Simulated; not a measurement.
**Zr: a failed or faulty run and its cure**

System: Zr (Im-3m, 1 atom in the cell).
Method of run 1: DFT, PBE, all-electron LAPW, no spin polarisation.

Some settings of this run were made unusual or wrong on purpose. Text and figures count atoms from 1; the logs count them from 0 in places.

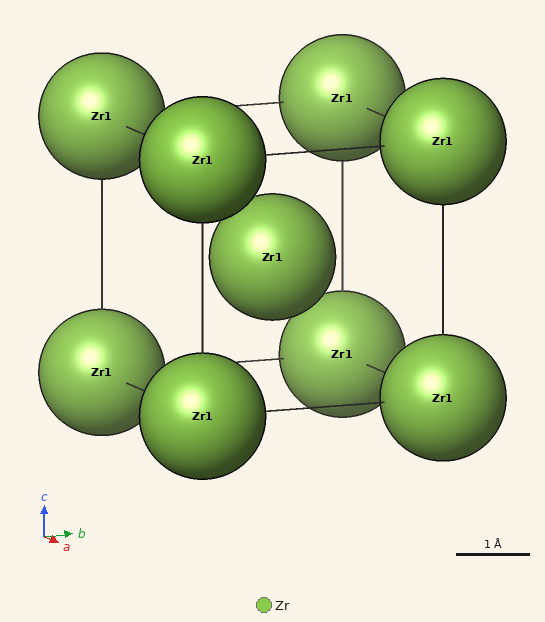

Fig. 1: The structure as given in the input (spheres-only view of the cell 2 times as large as that of the calculation, set on its symmetry axes, seen slightly off an axis; atoms are numbered from 1 in the order of the input).

The input, run 1:
```yaml
crystal:
  lattice:
    - [-1.7876137745, 1.7876137745, 1.7876137745]
    - [1.7876137745, -1.7876137745, 1.7876137745]
    - [1.7876137745, 1.7876137745, -1.7876137745]
  atoms:
    - { symbol: Zr, position: [0.0, 0.0, 0.0] }
kpoints:
  mp_grid: { grid: [16, 16, 16] }
scf:
  occupations: { method: methfessel_paxton, width: 2.0 }
  max_iter: 50
hamiltonian:
  xc: pbe
  pseudopotentials: { kind: all_electron, lapw: { basis_error: 0.00025 } }
output:
  forces: true
  stress: true
  eigenvalues: true
basis:
  ecutwfc: 90
```

Command:
```bash
dft run input.yaml --threads 1 --pin off --max-ram 2048MiB --backend cpu --events-out ev --progress --plain --runs-dir out
```

Hardware: 1 thread of Arm Neoverse V1, 24 GiB of memory available, shared host.

Output, shortened to warnings, some set-up lines, iterations and results (run 1):
```
Basis set: ecut = 90 eV, 43 PW (Γ), exchange–correlation at level 2
Symmetry: 48 space group operations
k-points: 145 of 4096
Initial density: superposition of atomic densities (chi_scale 0.1, normalization cell)
[...]
SCF iter   1: F=—  HF=-97927.284484 eV  |F-HF|=—  |Δ(HF+E_count)|=         —  Δρ=1.45e-2  dr2=4.33e-2  ethr=1.55e-4  ⟨swp⟩=2.9  Hψ=29867  notcnv=0
SCF iter   2: F=—  HF=-97927.217099 eV  |F-HF|=—  |Δ(HF+E_count)|=   6.74e-2  S|Δr|=    0.00e0  Δρ=7.70e-3  dr2=1.38e-2  ethr=1.55e-4  ⟨swp⟩=2.0  Hψ=8787  notcnv=0
SCF iter   3: F=—  HF=-97927.214215 eV  |F-HF|=—  |Δ(HF+E_count)|=   2.88e-3  S|Δr|=    0.00e0  Δρ=4.27e-3  dr2=4.98e-3  ethr=4.94e-5  ⟨swp⟩=2.0  Hψ=8646  notcnv=0
SCF iter   4: F=—  HF=-97927.214530 eV  |F-HF|=—  |Δ(HF+E_count)|=         —  Δρ=1.64e-3  dr2=8.79e-4  ethr=1.78e-5  ⟨swp⟩=2.0  Hψ=8028  notcnv=0
SCF iter   5: F=—  HF=-97927.214593 eV  |F-HF|=—  |Δ(HF+E_count)|=   6.33e-5  S|Δr|=    0.00e0  Δρ=4.29e-4  dr2=4.69e-5  ethr=1.68e-7  ⟨swp⟩=2.0  Hψ=15389  notcnv=0
SCF iter   6: F=—  HF=-97927.214592 eV  |F-HF|=—  |Δ(HF+E_count)|=   9.80e-7  S|Δr|=    0.00e0  Δρ=1.06e-4  dr2=1.89e-6  ethr=1.67e-7  ⟨swp⟩=2.0  Hψ=8946  notcnv=0
SCF iter   7: F=-97927.214592 eV  HF=-97927.214592 eV  |F-HF|=1.92e-9  |Δ(HF+E_count)|=   1.50e-7  S|Δr|=    0.00e0  Δρ=9.67e-6  dr2=1.27e-8  ethr=6.74e-9  ⟨swp⟩=2.0  Hψ=8946 …
SCF 1 converged in 7 iterations: F = -97927.214592 eV  dr2 = 1.27e-8
the basis misses lapw.basis_error, or isn't shown to meet it; the report's basis errors tell why
SCF converged after 7 iterations
Stability not checked: this state was not tested for a lower state beside it, because cold or Methfessel-Paxton smearing, or corrected tetrahedra, fill the levels in a way that the test cannot read (fill_not_monotonic; see scf.lower_state_search)
Free energy (F): -97927.214592 eV
Harris-Foulkes:  -97927.214592 eV  (|F-HF|=1.92e-9)
Internal energy: -97926.858484 eV  (E = F + TS)
E sigma→0 (E₀):  -97927.125565 eV
Entropy (-TS):   -0.356109 eV (-356.109 meV/atom)
Fermi energy:    15.844644 eV
--- Per-component energies (eV) ---
  E_band       = -3368.614544
  E_kinetic    = 101150.506294
  E_xc         = -3111.145231
  E_electrostatic = -195966.219546  (all electrons and nuclei)
  E_smearing   = -0.356109  (= −TS)
  E_closure    = 0.000000  (closes the sum)
  E_atoms      = -97919.811540  (free atoms, spherical and without spin; not in F)
  Σ components = -97927.214592   (vs F -97927.214592, Δ=0.00e0)
  Basis errors (estimates in eV, not in F): energy 2.6e-2 per atom: plane waves 2.6e-2 (2.1e-2 summed), levels above the bands 1.7e-35, relativity 1.4e-8, radial functions 7.4e-6, core shells 3.4e-8; eigenvalues (radial functions only) 6.8e-6; not estimated: angular momenta, meshes, grids; target …
--- Forces (eV/Å), atoms counted from 1 ---
  atom   1  Zr    -0.00000000    -0.00000000     0.00000000
  max |Σ_I F_I| component: 3.20e-31 eV/Å
--- Stress (GPa, compression-positive) ---
        2.996403       0.000000       0.000000
        0.000000       2.996403       0.000000
        0.000000       0.000000       2.996403
  P = ⅓ Tr σ = 2.9964 GPa (29.964 kbar)
```

**Diagnose this run and give a change of the input that cures it.**

The input was spoiled on purpose: a smearing of electronvolts (`scf.occupations`). So wide a smearing fills empty bands and washes out gaps and moments. The run converged all the same; its numbers are those of the faulty input and shouldn't be used.

A run of the same system that converges differs from this input as follows (lines with − go, lines with + come):
```diff
-  occupations: { method: methfessel_paxton, width: 2.0 }
-  max_iter: 50
+  occupations: { method: fermi_dirac, width: 0.05 }
```

Output, shortened to warnings, some set-up lines, iterations and results (run 2):
```
Basis set: ecut = 90 eV, 43 PW (Γ), exchange–correlation at level 2
Symmetry: 48 space group operations
k-points: 145 of 4096
Initial density: superposition of atomic densities (chi_scale 0.1, normalization cell)
[...]
SCF iter   1: F=—  HF=-97927.073348 eV  |F-HF|=—  |Δ(HF+E_count)|=         —  Δρ=1.38e-2  dr2=3.99e-2  ethr=1.42e-4  ⟨swp⟩=2.8  Hψ=16355  notcnv=0
SCF iter   2: F=—  HF=-97927.010308 eV  |F-HF|=—  |Δ(HF+E_count)|=   6.30e-2  Δρ=7.17e-3  dr2=1.22e-2  ethr=1.42e-4  ⟨swp⟩=2.0  Hψ=8230  notcnv=0
SCF iter   3: F=—  HF=-97927.007959 eV  |F-HF|=—  |Δ(HF+E_count)|=   2.35e-3  Δρ=4.05e-3  dr2=4.50e-3  ethr=4.35e-5  ⟨swp⟩=2.0  Hψ=7542  notcnv=0
SCF iter   4: F=—  HF=-97927.008272 eV  |F-HF|=—  |Δ(HF+E_count)|=         —  Δρ=1.53e-3  dr2=7.60e-4  ethr=1.61e-5  ⟨swp⟩=2.0  Hψ=7431  notcnv=0
SCF iter   5: F=—  HF=-97927.008321 eV  |F-HF|=—  |Δ(HF+E_count)|=   4.91e-5  Δρ=3.93e-4  dr2=3.65e-5  ethr=1.30e-7  ⟨swp⟩=2.0  Hψ=13024  notcnv=0
SCF iter   6: F=—  HF=-97927.008321 eV  |F-HF|=—  |Δ(HF+E_count)|=   3.34e-7  Δρ=9.88e-5  dr2=1.72e-6  ethr=1.30e-7  ⟨swp⟩=2.0  Hψ=7745  notcnv=0
SCF iter   7: F=-97927.008321 eV  HF=-97927.008321 eV  |F-HF|=6.55e-10  |Δ(HF+E_count)|=   9.74e-8  Δρ=9.28e-6  dr2=1.19e-8  ethr=6.13e-9  ⟨swp⟩=2.0  Hψ=7745  notcnv=0
SCF 1 converged in 7 iterations: F = -97927.008321 eV  dr2 = 1.19e-8
the basis misses lapw.basis_error, or isn't shown to meet it; the report's basis errors tell why
SCF converged after 7 iterations
Free energy (F): -97927.008321 eV
Harris-Foulkes:  -97927.008321 eV  (|F-HF|=6.55e-10)
Internal energy: -97926.992688 eV  (E = F + TS)
E sigma→0 (E₀):  -97927.000505 eV
Entropy (-TS):   -0.015633 eV (-15.633 meV/atom)
Fermi energy:    15.823212 eV
--- Per-component energies (eV) ---
  E_band       = -3368.081546
  E_kinetic    = 101149.388828
  E_xc         = -3111.169388
  E_electrostatic = -195965.212128  (all electrons and nuclei)
  E_smearing   = -0.015633  (= −TS)
  E_closure    = 0.000000  (closes the sum)
  E_atoms      = -97919.811540  (free atoms, spherical and without spin; not in F)
  Σ components = -97927.008321   (vs F -97927.008321, Δ=0.00e0)
  Basis errors (estimates in eV, not in F): energy 2.7e-2 per atom: plane waves 2.7e-2 (2.1e-2 summed), levels above the bands 3.5e-68, relativity 1.4e-8, radial functions 8.8e-6, core shells 3.4e-8; eigenvalues (radial functions only) 2.8e-7; not estimated: angular momenta, meshes, grids; target …
--- Forces (eV/Å), atoms counted from 1 ---
  atom   1  Zr    -0.00000000    -0.00000000     0.00000000
  max |Σ_I F_I| component: 4.31e-32 eV/Å
--- Stress (GPa, compression-positive) ---
        0.194330      -0.000000       0.000000
       -0.000000       0.194330      -0.000000
        0.000000      -0.000000       0.194330
  P = ⅓ Tr σ = 0.1943 GPa (1.943 kbar)
```

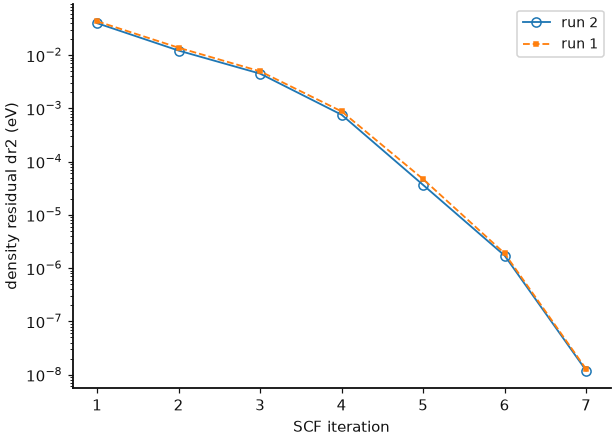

Fig. 2: Convergence of the two runs: density residual dr2 against the SCF iteration. Run 2 takes 7 iterations in all, and run 1 takes 7.

The two runs side by side:

| quantity | run 1 | run 2 |
| --- | --- | --- |
| outcome | converged | converged |
| free energy per atom (eV) | −97927.2146 | −97927.0083 |
| energy per atom, smearing taken to zero (eV) | −97927.1256 | −97927.0005 |
| pressure (GPa) | 3.00 | 0.19 |
| largest force (eV/Å) | 0.000 | 0.000 |
| SCF iterations | 7 | 7 |
| irreducible k-points | 145 | 145 |
| plane waves at Γ | 43 | 43 |
| wall time (shared host) | 12 s | 8.9 s |

The energy of run 2 (smearing taken to zero) is 125.1 meV per atom higher, which comes mainly from the change of smearing; a solver setting shouldn't move a converged energy. The pressure goes from 3.00 to 0.19 GPa. The number of SCF iterations is the same.
